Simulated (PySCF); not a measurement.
## Run report: C₃H₃F₃O, excited-state calculation

- system: C₃H₃F₃O
- method: TDA PBE0/Sadlej pVTZ, vertical, gas phase, core orbitals frozen in the response (PySCF 2.14.0)

The run did not end well. The geometry comes from this level: GFN2-xTB.

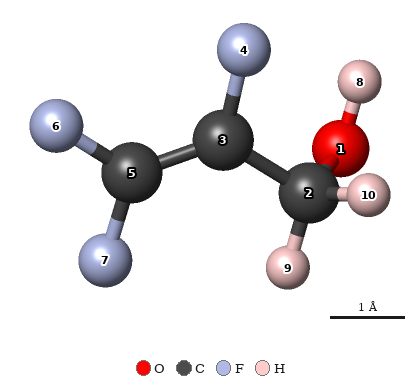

Figure 1. The input geometry (ball-and-stick view, seen at a tilt; atoms are numbered from 1 in the order of the input). Bond lengths as drawn: C–C 1.33 to 1.51 Å, C–F 1.32 to 1.35 Å, C–H 1.09 to 1.10 Å, C–O 1.40 Å and H–O 0.97 Å.

**Outcome**

| quantity | value |
| --- | --- |
| outcome | not converged |
| total energy | −260.641307 hartree |
| HOMO | −95.95 eV |
| LUMO | −94.54 eV |
| dipole moment | 354.15 D |
| hardware | 1 CPU thread, shared host |
| wall time | 44 s |
| peak memory | 0.62 GiB |

Some settings of this run were drawn to be unusual or wrong. The run did not converge. At least one of its steps failed, so the values that rest on that step are not results.

**Input file**
```
{"job": {"kind": "uv", "xc": "PBE0", "basis": "Sadlej pVTZ", "nstates": 3, "ntriplets": 2, "tda": true, "scf": {"diis": false, "aux": "cc-pvdz-ri", "max_cycle": 57}}, "charge": 0, "multiplicity": 1}
O     -1.591904    -0.868313     0.701758
C     -0.961033    -0.122371    -0.303182
C      0.372838     0.415167     0.144389
F      0.302725     1.360365     1.106163
C      1.563920     0.017521    -0.281864
F      2.733355     0.483006     0.122861
F      1.723056    -0.899568    -1.224465
H     -1.729797    -0.309800     1.477199
H     -0.816869    -0.797665    -1.148131
H     -1.587408     0.726313    -0.617257
```

The first line tells a small driver script what to run in PySCF; the rest is the geometry in Å.

Launch command:
```bash
OMP_NUM_THREADS=1 python <driver script> task.json out
```

**What the program printed**
```
final grid: 95760 points
cycle   1  E = -490.3473525499  dE =  1.183e+00  |g| = 8.918e-01  |ddm| = 7.430e+00
cycle   2  E = -490.1125633137  dE =  2.348e-01  |g| = 1.449e+00  |ddm| = 3.198e+00
cycle   3  E = -489.6891518928  dE =  4.234e-01  |g| = 2.066e+00  |ddm| = 4.760e+00
cycle   4  E = -485.0894631400  dE =  4.600e+00  |g| = 4.480e+00  |ddm| = 8.808e+00
cycle   5  E = -446.1908542069  dE =  3.890e+01  |g| = 9.454e+00  |ddm| = 2.466e+01
cycle   6  E = -366.5377998670  dE =  7.965e+01  |g| = 1.676e+01  |ddm| = 2.192e+02
cycle   7  E = -251.3432572610  dE =  1.152e+02  |g| = 1.875e+01  |ddm| = 2.860e+02
cycle   8  E = -235.8271426419  dE =  1.552e+01  |g| = 1.864e+01  |ddm| = 3.476e+02
cycle   9  E = -259.2405994883  dE = -2.341e+01  |g| = 1.771e+01  |ddm| = 3.561e+02
cycle  10  E = -232.8660635584  dE =  2.637e+01  |g| = 1.881e+01  |ddm| = 3.521e+02
cycle  11  E = -260.5308125794  dE = -2.766e+01  |g| = 1.761e+01  |ddm| = 3.506e+02
cycle  12  E = -232.7335841679  dE =  2.780e+01  |g| = 1.882e+01  |ddm| = 3.507e+02
cycle  13  E = -260.6324221444  dE = -2.790e+01  |g| = 1.760e+01  |ddm| = 3.506e+02
cycle  14  E = -232.7244707126  dE =  2.791e+01  |g| = 1.882e+01  |ddm| = 3.506e+02
cycle  15  E = -260.6405932836  dE = -2.792e+01  |g| = 1.760e+01  |ddm| = 3.506e+02
cycle  16  E = -232.7237634477  dE =  2.792e+01  |g| = 1.882e+01  |ddm| = 3.506e+02
cycle  17  E = -260.6412498507  dE = -2.792e+01  |g| = 1.760e+01  |ddm| = 3.506e+02
cycle  18  E = -232.7237072645  dE =  2.792e+01  |g| = 1.882e+01  |ddm| = 3.506e+02
cycle  19  E = -260.6413025700  dE = -2.792e+01  |g| = 1.760e+01  |ddm| = 3.506e+02
cycle  20  E = -232.7237027715  dE =  2.792e+01  |g| = 1.882e+01  |ddm| = 3.506e+02
cycle  21  E = -260.6413068020  dE = -2.792e+01  |g| = 1.760e+01  |ddm| = 3.506e+02
cycle  22  E = -232.7237024113  dE =  2.792e+01  |g| = 1.882e+01  |ddm| = 3.506e+02
cycle  23  E = -260.6413071417  dE = -2.792e+01  |g| = 1.760e+01  |ddm| = 3.506e+02
cycle  24  E = -232.7237023824  dE =  2.792e+01  |g| = 1.882e+01  |ddm| = 3.506e+02
cycle  25  E = -260.6413071690  dE = -2.792e+01  |g| = 1.760e+01  |ddm| = 3.506e+02
cycle  26  E = -232.7237023801  dE =  2.792e+01  |g| = 1.882e+01  |ddm| = 3.506e+02
cycle  27  E = -260.6413071712  dE = -2.792e+01  |g| = 1.760e+01  |ddm| = 3.506e+02
cycle  28  E = -232.7237023799  dE =  2.792e+01  |g| = 1.882e+01  |ddm| = 3.506e+02
cycle  29  E = -260.6413071713  dE = -2.792e+01  |g| = 1.760e+01  |ddm| = 3.506e+02
cycle  30  E = -232.7237023799  dE =  2.792e+01  |g| = 1.882e+01  |ddm| = 3.506e+02
cycle  31  E = -260.6413071714  dE = -2.792e+01  |g| = 1.760e+01  |ddm| = 3.506e+02
cycle  32  E = -232.7237023799  dE =  2.792e+01  |g| = 1.882e+01  |ddm| = 3.506e+02
cycle  33  E = -260.6413071714  dE = -2.792e+01  |g| = 1.760e+01  |ddm| = 3.506e+02
cycle  34  E = -232.7237023799  dE =  2.792e+01  |g| = 1.882e+01  |ddm| = 3.506e+02
cycle  35  E = -260.6413071714  dE = -2.792e+01  |g| = 1.760e+01  |ddm| = 3.506e+02
cycle  36  E = -232.7237023799  dE =  2.792e+01  |g| = 1.882e+01  |ddm| = 3.506e+02
cycle  37  E = -260.6413071714  dE = -2.792e+01  |g| = 1.760e+01  |ddm| = 3.506e+02
cycle  38  E = -232.7237023799  dE =  2.792e+01  |g| = 1.882e+01  |ddm| = 3.506e+02
cycle  39  E = -260.6413071714  dE = -2.792e+01  |g| = 1.760e+01  |ddm| = 3.506e+02
cycle  40  E = -232.7237023799  dE =  2.792e+01  |g| = 1.882e+01  |ddm| = 3.506e+02
cycle  41  E = -260.6413071714  dE = -2.792e+01  |g| = 1.760e+01  |ddm| = 3.506e+02
cycle  42  E = -232.7237023799  dE =  2.792e+01  |g| = 1.882e+01  |ddm| = 3.506e+02
cycle  43  E = -260.6413071714  dE = -2.792e+01  |g| = 1.760e+01  |ddm| = 3.506e+02
cycle  44  E = -232.7237023799  dE =  2.792e+01  |g| = 1.882e+01  |ddm| = 3.506e+02
cycle  45  E = -260.6413071714  dE = -2.792e+01  |g| = 1.760e+01  |ddm| = 3.506e+02
cycle  46  E = -232.7237023799  dE =  2.792e+01  |g| = 1.882e+01  |ddm| = 3.506e+02
cycle  47  E = -260.6413071714  dE = -2.792e+01  |g| = 1.760e+01  |ddm| = 3.506e+02
cycle  48  E = -232.7237023799  dE =  2.792e+01  |g| = 1.882e+01  |ddm| = 3.506e+02
cycle  49  E = -260.6413071714  dE = -2.792e+01  |g| = 1.760e+01  |ddm| = 3.506e+02
cycle  50  E = -232.7237023799  dE =  2.792e+01  |g| = 1.882e+01  |ddm| = 3.506e+02
cycle  51  E = -260.6413071714  dE = -2.792e+01  |g| = 1.760e+01  |ddm| = 3.506e+02
cycle  52  E = -232.7237023799  dE =  2.792e+01  |g| = 1.882e+01  |ddm| = 3.506e+02
cycle  53  E = -260.6413071714  dE = -2.792e+01  |g| = 1.760e+01  |ddm| = 3.506e+02
cycle  54  E = -232.7237023799  dE =  2.792e+01  |g| = 1.882e+01  |ddm| = 3.506e+02
cycle  55  E = -260.6413071714  dE = -2.792e+01  |g| = 1.760e+01  |ddm| = 3.506e+02
cycle  56  E = -232.7237023799  dE =  2.792e+01  |g| = 1.882e+01  |ddm| = 3.506e+02
cycle  57  E = -260.6413071714  dE = -2.792e+01  |g| = 1.760e+01  |ddm| = 3.506e+02
SCF not converged, last energy = -260.6413071714
```

Hardware: one thread of Arm Neoverse V2. The machine was shared with other jobs.
